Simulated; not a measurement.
# A two-dimensional sheet of Te₂Mo of the 1H type: a line through an energy map, part 3 of 3

Aim: follow the energy of a two-dimensional sheet of Te₂Mo of the 1H type (3 atoms in the cell) along one coordinate, thickness: height of Te2 above Te3, all heights scaled alike, with the other held at lattice constant a of the sheet (both vectors scaled alike) = 3.645 Å.

DFT PBE+D3(BJ), scalar-relativistic, plane waves, PAW. The steps go on from the part before.

## 9. The run at (3.645 Å, 3.822 Å)

Contents of input.yaml:

```yaml
crystal:
  lattice:
    - [3.645, 0.0, 0.0]
    - [-1.8225, 3.1566625968, 0.0]
    - [0.0, 0.0, 32.0]
  atoms:
    - { symbol: Mo, position: [0.0, 0.0, 0.5] }
    - { symbol: Te, position: [0.3333333333, 0.6666666667, 0.55971875] }
    - { symbol: Te, position: [0.3333333333, 0.6666666667, 0.44028125] }
  periodic: [true, true, false]
basis:
  ecutwfc: 420
kpoints:
  mp_grid: { grid: [9, 9, 1] }
hamiltonian:
  xc: pbe
  pseudopotentials: { kind: paw, paw: { folder: soft_1 } }
  dispersion: d3bj
scf:
  occupations: { method: gaussian, width: 0.02 }
output:
  forces: true
  stress: true
  eigenvalues: true
```

Launch:

```bash
$ dft run input.yaml --threads 1 --pin off --max-ram 3072MiB --backend cpu --events-out ev --progress --plain --runs-dir out
```

Standard output:

```text
[... 35 lines left out ...]
SCF 1 converged in 9 iterations: F = -18917.786620 eV  dr2 = 7.12e-8
SCF converged after 9 iterations
Free energy (F): -18917.786620 eV
Harris-Foulkes:  -18917.786620 eV  (|F-HF|=3.22e-8)
Internal energy: -18917.786620 eV  (E = F + TS)
E sigma→0 (E₀):  -18917.786620 eV
Fermi energy:    -4.258531 eV
--- Per-component energies (eV) ---
  E_band       = -1354.423202
  E_kinetic    = 759.212763
  E_local      = -105203.083326  (includes V_loc(G=0)·N_el)
  E_nonlocal   = 281.234723
  E_hartree    = 52089.465473
  E_xc         = -417.537830
  E_vxc        = -418.722638  (∫ρ·V_xc dr)
  E_paw        = -12554.678294  (= ΣΔE_a)
  E_vpaw       = -951.990880  (= ΣTr[D̂ρ^β])
  E_aug_tail   = 0.000221  (compensation charges beyond the density's cutoff)
  E_ewald      = 46128.685288
  E_disp       = -1.085636  (pairwise vdW)
  E_smearing   = -0.000000  (= −TS)
  E_closure    = -0.000000  (closes the sum)
  Σ components = -18917.786620   (vs F -18917.786620, Δ=0.00e0)
--- Forces (eV/Å), atoms counted from 1 ---
  atom   1  Mo     0.00000000    -0.00000000     0.00000000
  atom   2  Te     0.00000000     0.00000000    -1.60581985
  atom   3  Te     0.00000000     0.00000000     1.60581985
  max |Σ_I F_I| component: 2.22e-16 eV/Å
--- 2D stress c σ (N/m, compression-positive) ---
       -6.379474      -0.000000       0.000000
        0.000000      -6.379474       0.000000
        0.000000       0.000000       0.000000
  P = ½ c Tr σ = -6.3795 N/m
--- Band table (eV; the first three rows and the last of 12) ---
  k-point 0: bands = ["-65.6577", "-41.2920", "-41.2920", "-41.2877", "-41.2877", "-41.2337", "-41.2337", "-41.2279", "-41.2279", "-41.2146", "-41.2104", "-39.7431", "-39.6485", "-39.6485", "-16.8606", "-16.1823", "-9.3417", "-6.5614", "-6.1264", "-6.1264", "-5.5076", "-5.5076", "-5.2756", "-2.1438", "-2.1438", "-2.0005", "-2.0005", "-0.8063"]
  k-point 1: bands = ["-65.6571", "-41.2915", "-41.2903", "-41.2885", "-41.2862", "-41.2343", "-41.2340", "-41.2298", "-41.2280", "-41.2139", "-41.2095", "-39.7389", "-39.6584", "-39.6505", "-16.7150", "-16.0736", "-9.1704", "-6.7408", "-6.4872", "-6.0115", "-5.7000", "-5.5251", "-5.2862", "-2.7302", "-2.6953", "-2.2773", "-2.0431", "-0.5231"]
  k-point 2: bands = ["-65.6555", "-41.2906", "-41.2902", "-41.2857", "-41.2822", "-41.2358", "-41.2347", "-41.2343", "-41.2284", "-41.2123", "-41.2074", "-39.7285", "-39.6832", "-39.6555", "-16.3063", "-15.7705", "-8.7242", "-7.4278", "-7.2450", "-6.1175", "-5.9285", "-5.7081", "-5.4311", "-3.4758", "-2.9901", "-2.8353", "-1.8706", "-0.0367"]
  k-point 11: bands = ["-65.6519", "-41.2900", "-41.2810", "-41.2802", "-41.2798", "-41.2442", "-41.2413", "-41.2315", "-41.2314", "-41.2093", "-41.2025", "-39.7151", "-39.7036", "-39.6953", "-14.9463", "-14.7871", "-8.7725", "-8.7636", "-8.1790", "-7.5589", "-7.5156", "-6.5543", "-4.7582", "-3.7589", "-3.1913", "-2.6546", "-1.4012", "-0.0211"]
```

Wall time 13 s (1 thread of Arm Neoverse V2, shared host); peak memory 0.48 GiB.

Read from this run: gap on the mesh 1.00 eV; ionisation potential 4.76 eV; electron affinity 3.76 eV.

## 10. The run at (3.645 Å, 3.917 Å)

Edit input.yaml of step 9 so:

```diff
@@ -7,4 +7,4 @@
     - { symbol: Mo, position: [0.0, 0.0, 0.5] }
-    - { symbol: Te, position: [0.3333333333, 0.6666666667, 0.55971875] }
-    - { symbol: Te, position: [0.3333333333, 0.6666666667, 0.44028125] }
+    - { symbol: Te, position: [0.3333333333, 0.6666666667, 0.561203125] }
+    - { symbol: Te, position: [0.3333333333, 0.6666666667, 0.438796875] }
   periodic: [true, true, false]
```

Launch:

```bash
$ dft run input.yaml --threads 1 --pin off --max-ram 3072MiB --backend cpu --events-out ev --progress --plain --runs-dir out
```

Standard output:

```text
Warning: RAYON_NUM_THREADS=1 ignored (pool sized by the plan → 1); use --threads N
[... 9 set-up lines as earlier in the session ...]
Crystal: 3 atoms, lattice volume = 368.193 Å³
Basis set: ecut = 420 eV, 7115 PW (Γ), exchange–correlation on 50×50×432 points (8 copies of the dense FFT grid, shifted against one another)
Bands: 28, of which v1, the nominal top of the filled ones, is band 23 counted from 1 (22 counted from 0)
[... 2 set-up lines as earlier in the session ...]
k-points: 12 of 81 (time reversal used)
[... 8 set-up lines as earlier in the session ...]
SCF iter   1: F=—  HF=-18918.489049 eV  |F-HF|=—  |Δ(HF+E_count)|=         —  Δρ=2.64e-2  dr2=4.25e0  ethr=3.10e-3  ⟨swp⟩=16.8  Hψ=2538  notcnv=0
preconditioner: auto → Resta (q_TF=auto, 1.929 Å⁻¹)  ε∞=2.4  [insulator: Δε(μ)=0.987 eV  Ē_g=6.980 eV  σ=0.020 eV  W_gap=1.00  n_scr=18 (ndim 8)  ℏωp=8.2 eV  f_vac=0.742  D(μ)=0.00/eV (n_scr^D=0)  ε∞_Penn≈2.4  vacuum switching on, ρ_ref=3.5e-3 e/Å³]
SCF iter   2: F=—  HF=-18918.752558 eV  |F-HF|=—  |Δ(HF+E_count)|=   2.64e-1  Δρ=3.00e-2  dr2=1.30e1  ethr=3.10e-3  ⟨swp⟩=4.0  Hψ=920  notcnv=0  defer=12  recentre
SCF iter   3: F=—  HF=-18917.818125 eV  |F-HF|=—  |Δ(HF+E_count)|=   9.34e-1  Δρ=1.42e-2  dr2=1.20e0  ethr=3.10e-3  ⟨swp⟩=4.0  Hψ=732  notcnv=0  defer=12
SCF iter   4: F=—  HF=-18917.610327 eV  |F-HF|=—  |Δ(HF+E_count)|=   2.08e-1  Δρ=2.44e-3  dr2=2.29e-2  ethr=2.61e-3  ⟨swp⟩=2.2  Hψ=551  notcnv=0  defer=12
SCF iter   5: F=—  HF=-18917.615847 eV  |F-HF|=—  |Δ(HF+E_count)|=   5.52e-3  Δρ=9.87e-4  dr2=3.99e-3  ethr=4.99e-5  ⟨swp⟩=3.7  Hψ=781  notcnv=0  defer=12
SCF iter   6: F=—  HF=-18917.614951 eV  |F-HF|=—  |Δ(HF+E_count)|=   8.96e-4  Δρ=4.02e-4  dr2=1.02e-3  ethr=8.67e-6  ⟨swp⟩=3.0  Hψ=749  notcnv=0  defer=12
SCF iter   7: F=—  HF=-18917.614834 eV  |F-HF|=—  |Δ(HF+E_count)|=   1.17e-4  Δρ=1.28e-4  dr2=5.44e-5  ethr=2.21e-6  ⟨swp⟩=3.7  Hψ=661  notcnv=0  defer=12
SCF iter   8: F=—  HF=-18917.614935 eV  |F-HF|=—  |Δ(HF+E_count)|=   1.01e-4  Δρ=2.49e-5  dr2=3.31e-6  ethr=1.18e-7  ⟨swp⟩=3.2  Hψ=624  notcnv=0  defer=12
SCF iter   9: F=—  HF=-18917.614936 eV  |F-HF|=—  |Δ(HF+E_count)|=   2.52e-8  Δρ=6.01e-6  dr2=1.07e-7  ethr=7.20e-9  ⟨swp⟩=3.7  Hψ=731  notcnv=0  defer=12
SCF iter  10: F=-18917.614935 eV  HF=-18917.614935 eV  |F-HF|=5.45e-9  |Δ(HF+E_count)|=   2.06e-8  Δρ=1.58e-6  dr2=1.25e-8  ethr=2.17e-10  ⟨swp⟩=19.2  Hψ=1959  notcnv=0
WARN: dispersion: an atom stands within reach of a switch of its C6 between two reference coordination numbers of its element: through that C6 alone, e_disp changes by 0.025 eV or more while the distances to its neighbours run over a stretch of 0.05 Å that contains this geometry (sites counted from 0 in the run's list of atoms or, in a supercell that it derives, in that cell's: here a list of 3) — site 0 (Mo): coordination number 6.650 (about 6.31 to 6.99 with every neighbour 0.05 Å farther or nearer), switch near 6.499 between the references 11.056 (weight 1.00) and 1.942 (weight 0.00), e_disp changing by some 0.16 eV. This is how the published method behaves, and the energy and the forces stay consistent. Where you compare this geometry's total energy with another's, compare their components.e_disp too, and, where the geometries are yours to choose, keep both on one side of the switch, which a site's coordination number tells: a relaxation that ends in reach of it can search the other side under relax.adjacent_minimum: search, except where no move that the cell, the constraints and the symmetry allow carries the atom there
SCF 1 converged in 10 iterations: F = -18917.614935 eV  dr2 = 1.25e-8
SCF converged after 10 iterations
Free energy (F): -18917.614935 eV
Harris-Foulkes:  -18917.614935 eV  (|F-HF|=5.45e-9)
Internal energy: -18917.614935 eV  (E = F + TS)
E sigma→0 (E₀):  -18917.614935 eV
Fermi energy:    -4.219269 eV
--- Per-component energies (eV) ---
  E_band       = -1352.241999
  E_kinetic    = 757.702135
  E_local      = -104504.815785  (includes V_loc(G=0)·N_el)
  E_nonlocal   = 280.981418
  E_hartree    = 51741.569793
  E_xc         = -416.939113
  E_vxc        = -417.903756  (∫ρ·V_xc dr)
  E_paw        = -12554.291862  (= ΣΔE_a)
  E_vpaw       = -951.333034  (= ΣTr[D̂ρ^β])
  E_aug_tail   = 0.000222  (compensation charges beyond the density's cutoff)
  E_ewald      = 45779.251935
  E_disp       = -1.073679  (pairwise vdW)
  E_smearing   = -0.000000  (= −TS)
  E_closure    = 0.000000  (closes the sum)
  Σ components = -18917.614935   (vs F -18917.614935, Δ=0.00e0)
--- Forces (eV/Å), atoms counted from 1 ---
  atom   1  Mo     0.00000000    -0.00000000     0.00000000
  atom   2  Te     0.00000000     0.00000000    -1.99850117
  atom   3  Te     0.00000000     0.00000000     1.99850117
  max |Σ_I F_I| component: 4.44e-16 eV/Å
--- 2D stress c σ (N/m, compression-positive) ---
       -7.007021       0.000000       0.000000
       -0.000000      -7.007021       0.000000
        0.000000       0.000000       0.000000
  P = ½ c Tr σ = -7.0070 N/m
--- Band table (eV; the first three rows and the last of 12) ---
  k-point 0: bands = ["-65.6524", "-41.2614", "-41.2614", "-41.2583", "-41.2583", "-41.2051", "-41.2051", "-41.2005", "-41.2005", "-41.1881", "-41.1851", "-39.7368", "-39.6304", "-39.6304", "-16.7487", "-16.1530", "-9.2467", "-6.6245", "-5.9499", "-5.9499", "-5.3702", "-5.3702", "-5.3076", "-2.1493", "-2.1493", "-2.0454", "-2.0454", "-0.8522"]
  k-point 1: bands = ["-65.6519", "-41.2611", "-41.2597", "-41.2589", "-41.2568", "-41.2056", "-41.2054", "-41.2022", "-41.2006", "-41.1874", "-41.1843", "-39.7332", "-39.6398", "-39.6324", "-16.6041", "-16.0417", "-9.0737", "-6.7546", "-6.3127", "-5.8367", "-5.5590", "-5.4408", "-5.3034", "-2.7847", "-2.7142", "-2.3132", "-2.0658", "-0.5654"]
  k-point 2: bands = ["-65.6504", "-41.2605", "-41.2602", "-41.2554", "-41.2529", "-41.2069", "-41.2063", "-41.2062", "-41.2010", "-41.1858", "-41.1821", "-39.7240", "-39.6636", "-39.6374", "-16.1977", "-15.7309", "-8.6183", "-7.2788", "-7.1763", "-5.9700", "-5.9434", "-5.5405", "-5.4083", "-3.5339", "-3.0278", "-2.8514", "-1.9294", "-0.0841"]
  k-point 11: bands = ["-65.6468", "-41.2584", "-41.2513", "-41.2509", "-41.2505", "-41.2141", "-41.2129", "-41.2040", "-41.2039", "-41.1826", "-41.1773", "-39.7021", "-39.6928", "-39.6771", "-14.8391", "-14.7190", "-8.6656", "-8.6415", "-8.0735", "-7.5282", "-7.4051", "-6.5592", "-4.7033", "-3.6799", "-3.2828", "-2.6850", "-1.4881", "-0.1110"]
```

Run time: 12 s. Hardware: 1 thread of Arm Neoverse V2, shared host; peak memory 0.48 GiB.

Read from this run: gap on the mesh 0.97 eV; ionisation potential 4.70 eV; electron affinity 3.73 eV.

## 11. What came out

The summary covers parts 1 to 3.

```
thickness: height of Te2 above Te3, all heights scaled alike (Å)  step  energy (meV/atom)  slope (meV/atom per Å)  band gap on the k-mesh (eV)
                                                           3.350     3                 41                    −467                         0.62
                                                           3.444     4                  9                    −213                         0.84
                                                           3.539     5                  0                      14                         0.89
                                                           3.633     6                 11                     211                         0.93
                                                           3.728     7                 39                     385                         0.97
                                                           3.822     9                 83                     535                         1.00
                                                           3.917    10                140                     666                         0.97
```

Energies count from the lowest point of the line. Slopes come from the forces (and the stress, where the cell changes), not from differences of energies.

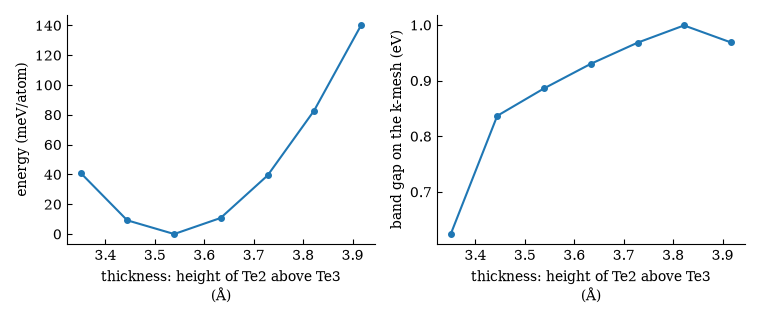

Energy and band gap on the k-mesh along the line.

| run | outcome |
| --- | --- |
| step 8, run with symmetry.detect false, occupations.method cold, occupations.width 0.025, preconditioner kerker_dos (against step 7) | 0.0 meV/atom |

**Reading.** The lowest point computed on the line is at 3.539 Å. The highest point computed, at 3.917 Å, lies 140 meV/atom above the lowest. This is one cut through a surface in two coordinates; the map's lowest point lies off it. Spin-orbit coupling is left out, which matters for the bands of Te. The log warns that the dispersion term switches its coefficients with the atoms' coordination near these geometries, so kinks or extra dips may come from it and not from the bonding.

The gaps are Kohn-Sham values of a semilocal functional, not quasiparticle or optical gaps. Such gaps usually fall short of the measured ones; spin-orbit coupling, left out here, narrows gaps with Te, so the two errors partly cancel.
